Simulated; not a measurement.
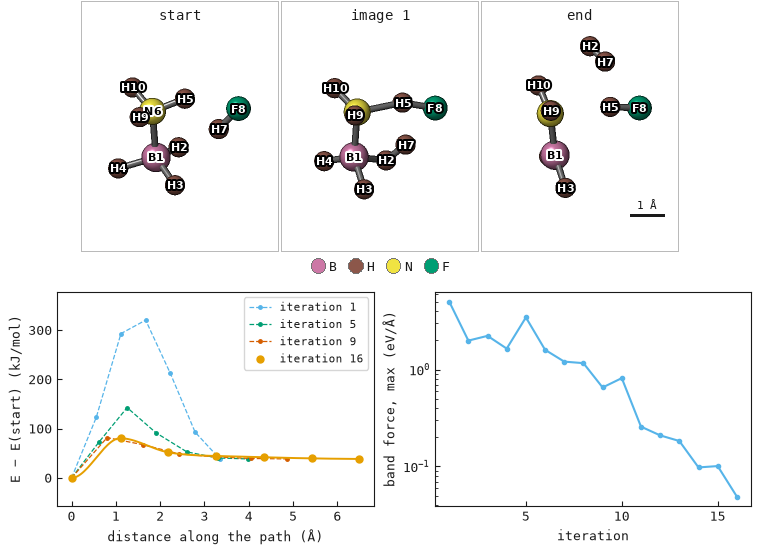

A search for the minimum-energy path of BNH$_{7}$F by the nudged elastic band. Images are numbered from 0 (start) to 6 (end). The plot follows the band through its iterations. A ball-and-stick model, seen at a tilt.

Computed with RKS PBE-D4/def2-SVP. Settings: 5 movable images; climbing image; force threshold 0.05 eV/Å; iteration limit 60; starting path by straight interpolation.

Q: How did the profile develop, and is the result final?

A: The run is converged, with reservations. The band converged in 16 iterations. The largest component of the band force went from 5 to 0.049 eV/Å. The climbing image converged on the top of the path. Its curvatures weren't checked. The straight starting path can push atoms close together and costs iterations. The first iteration put the highest image at 320.4 kJ/mol. Forward barrier 80.7 kJ/mol, backward barrier 42.1 kJ/mol, with image 1 at the top; the reaction energy is +38.6 kJ/mol.

Run time: the PBE-D4/def2-SVP path search behind this (10 atoms in its input) took 34 s (wall time) on 2 threads of AMD EPYC 9B45 (Zen 5), with a peak memory of 0.15 GiB. The host was shared, and the program was a development build.
